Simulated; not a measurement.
# Collinear magnetic orders of 1 ML Ni on Cu(111), hcp site, 2 substrate layers, part 2 of 2

Does 1 ML Ni on Cu(111), hcp site, 2 substrate layers prefer parallel or opposed moments?

Plane-wave spin-polarised DFT; first run at PBE; each input names its own settings.

So far: Set-up; Coarse relaxation; Relaxation; Run 1 (ferro +).

## Step 4: Run 1 (ferro +) (continued)

Level of this step: PBE; plane-wave spin-polarised DFT, collinear, PAW, self-consistent single point; PAW set soft_1.

Site moment by atom:

| atom | site moment (μB) |
| --- | --- |
| Cu1 | 0.003 |
| Cu2 | -0.003 |
| Ni3 | 0.435 |

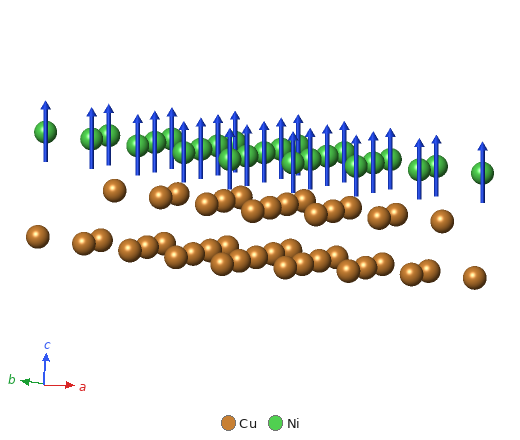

Site moment as arrows, the longest 0.435 μB. Up and down stand for the sign. Arrows give size and sign along the axis of quantisation, drawn up and down the page. 4×4×1 cells are drawn. Some periodic images of atoms are drawn too.

The run ends ferromagnetic, with moments up to 0.435 μB.

## Step 5: Run 2 (antiferro q=(0,1/2,0) +−)

Wavevectors q are in fractions of the reciprocal vectors of the first cell as typed.

Opposed moments come next; the k mesh has the same density, so that energies compare.

The cell is doubled to 6 atoms to hold this order.

Input file input.yaml:

```yaml
crystal:
  lattice:
    - [2.5561908, 2.9e-07, 0.0]
    - [-2.5561913, 4.42745206, 0.0]
    - [0.0, 0.0, 18.127407]
  atoms:
    - { symbol: Cu, position: [0.0, 0.0, 0.38661822] }
    - { symbol: Cu, position: [0.0, 0.5, 0.38661822] }
    - { symbol: Cu, position: [0.66666667, 0.166666665, 0.50143278] }
    - { symbol: Cu, position: [0.66666667, 0.666666665, 0.50143278] }
    - { symbol: Ni, position: [0.0, 0.0, 0.61324101], spin: 1.0 }
    - { symbol: Ni, position: [0.0, 0.5, 0.61324101], spin: -1.0 }
magnetization:
  spin_polarized: true
kpoints:
  mp_grid: { grid: [20, 10, 1] }
hamiltonian:
  xc: pbe
  pseudopotentials: { kind: paw, paw: { folder: soft_1 } }
scf:
  occupations: { method: fermi_dirac, width: 0.05 }
  lower_state_search: "off"
checkpoint:
  write: ground.run
  compress: false
  write_wavefunctions: false
  write_every: 100000
output:
  write_density: true
  write_potential: true
  elf: true
  volumetric_format: npy
```

Started as:

```sh
$ dft run input.yaml --threads 4 --pin off --max-ram 8192MiB --backend cpu --events-out ev --progress --plain --runs-dir out
```

Numbers of over 12 decimals in the logs are rounded to 6 here.

What it wrote:

```text
[...]
Crystal: 6 atoms, lattice volume = 205.155 Å³
Basis set: ecut = 420 eV, 4055 PW (Γ)
Bands: 69, of which v1, the nominal top of the filled ones, is band 56 counted from 1 (55 counted from 0)
Symmetry: 2 space group operations
[...]
k-points: 61 of 200 (time reversal used)
[...]
Starting moments: Σ|m| = 2 μB on 2 of 6 sites
Starting magnetic order: antiferromagnet; a translation exchanges its spin sublattices: spin-degenerate at every k-point
[...]
SCF iter   1: F=—  HF=-38190.991921 eV  |F-HF|=—  |Δ(HF+E_count)|=         —  Δρ=1.47e-1 (↑1.47e-1 ↓1.47e-1)  dr2=2.71e2  dr2_m=3.29e0  M=0.000 μB ∫|m|=0.191 μB  β_m=0.30  ethr=3.10e-3  ⟨swp⟩=8.3  Hψ=18868  notcnv=0  defer=63
[...]
SCF iter  22: F=-38177.793834 eV  HF=-38177.793834 eV  |F-HF|=1.38e-10  |Δ(HF+E_count)|=   3.08e-9  Δρ=3.62e-7 (↑3.62e-7 ↓3.62e-7)  dr2=2.38e-10  dr2_m=8.30e-11  M=0.000 μB ∫|m|=0.000 μB  ethr=6.82e-12  ⟨swp⟩=2.4  Hψ=11646  notcnv=0
WARN: the starting moments were not kept: the SCF closed with an absolute magnetisation of 2.7e-5 μB, where they sum to 2 μB in size (2 sites). That is at most 0.1 of that sum. Measured as dr2_m measures the in/out step, that magnetisation stands 4.3e-10 eV from none, at or under the dr2_threshold of 1.0e-7 eV: it is no larger than a step whose dr2_m would equal this threshold. The system may hold no moment; this SCF [...]
SCF 1 converged in 22 iterations: F = -38177.793834 eV  dr2 = 2.38e-10
[...]
WARN: The output density's exchange-correlation potential varies sharply where the density is thin. Do not read a vacuum level from v_tot or v_xc, or from such a field of the output density. On a cell that repeats whose density bears no net charge and no dipole along the vacuum's axis use v_es (v_loc + v_h of the components); under efield.dipole_correction with no amplitude use v_es + v_field, which holds any externa [...]
SCF converged after 22 iterations
Magnetization: 0.0000 μB (56.0000 up, 56.0000 down)
Absolute magnetization: 0.0000 μB (∫|ρ↑−ρ↓|, with the PAW one-centre terms)
[...]
Per-site moments (μB) at R_I (Å): [(3.663789109606698e-7, 1.052466), (-3.663789109606705e-7, 1.052466), (2.664604210736655e-7, 1.034210), (-2.6646042107366567e-7, 1.034210), (-7.757995619789826e-6, 1.034210), (7.757995619789826e-6, 1.034210)]
Free energy (F): -38177.793834 eV
[...]
Internal energy: -38177.745058 eV  (E = F + TS)
E sigma→0 (E₀):  -38177.769446 eV
Entropy (-TS):   -0.048776 eV (-8.129 meV/atom)
Fermi energy:    2.374681 eV
[...]
--- Band table (eV; the first three rows and the last of 122) ---
  k-point 0 ↑: bands = [... 52 lower, 1.6161, 2.0592, 2.2768, 2.2768, 2.5873, 2.7218, 3.0925, 3.6975, ... 9 higher]
  k-point 1 ↑: bands = [... 52 lower, 1.5473, 2.0658, 2.1290, 2.2719, 2.5465, 2.5855, 3.0059, 3.3647, ... 9 higher]
  k-point 2 ↑: bands = [... 52 lower, 1.6210, 2.0837, 2.1135, 2.1204, 2.2577, 2.4300, 2.5491, 3.5349, ... 9 higher]
  k-point 60 ↓: bands = [... 52 lower, 1.9329, 1.9329, 2.9241, 2.9241, 4.2640, 4.2640, 6.4709, 6.4709, ... 9 higher]
```

Wall time 57 s (4 threads of Arm Neoverse V1, shared host); peak memory 1.7 GiB.

The site moment vanishes on all atoms.

The run ends non-magnetic by the rule used here (no moment over 0.15 μB; the largest is 0.000), 1.83 meV an atom above the first run in free energy.

## Step 6: The states side by side

Lowest of the starts tried; no proof of the ground state; «order kept» is no where a typed moment turned over or fell under 0.15 μB. Ranking, by row:

| typed order | final state | order kept | energy over the lowest (meV an atom) | energy (meV a magnetic atom) | largest moment (μB) | net moment (μB a cell) | atoms |
| --- | --- | --- | --- | --- | --- | --- | --- |
| ferro + | ferromagnetic | yes | 0 | 0 | 0.435 | 0.398 | 3 |
| antiferro q=(0,1/2,0) +- | non-magnetic | no | 1.833 | 5.498 | 0 | 0 | 6 |

## Step 7: Results

```yaml
lowest_state_found: ferromagnetic (typed ferro +)
largest_site_moment_in_that_state: 0.435 μB
net_moment_a_cell_in_that_state: 0.4 μB
next_state: non-magnetic, 5.50 meV a magnetic atom higher
```

**Reading.** Of the runs that finished, the ferromagnetic state from the start «ferro +» lies lowest, with moments up to 0.435 μB, 5.5 meV a magnetic atom below the next, a non-magnetic state. That difference is the free energy gained by forming the moments at this smearing; at zero width it is larger. 1 of 2 starts lost or turned typed moments, so their energies belong to the state reached, not the one typed.

Caveats: Only free energies at a smearing of 0.05 eV are compared; with states at the Fermi level the differences shift at zero width. Only 2 distinct collinear end states were compared; further patterns, canted and longer-period orders are not in the ranking. The program's own search for lower states was off in the run that this rests on.

[Logs and program files are shortened in this print: banners, set-up blocks, solver, clock and traceback lines can be left out without a mark of their own.]

[Logs are printed without paths, hosts, clocks, repeated set-up lines and the standing remarks that a program may print on its own settings, such as how far it seeks lower states.]

[Hosts, paths, dates, database ids (printed as entryN), source tags and the programs' standing remarks are cut or masked in the printed files.]

[Where a cell is said to come from a database of computed structures, the database is the Materials Project.]
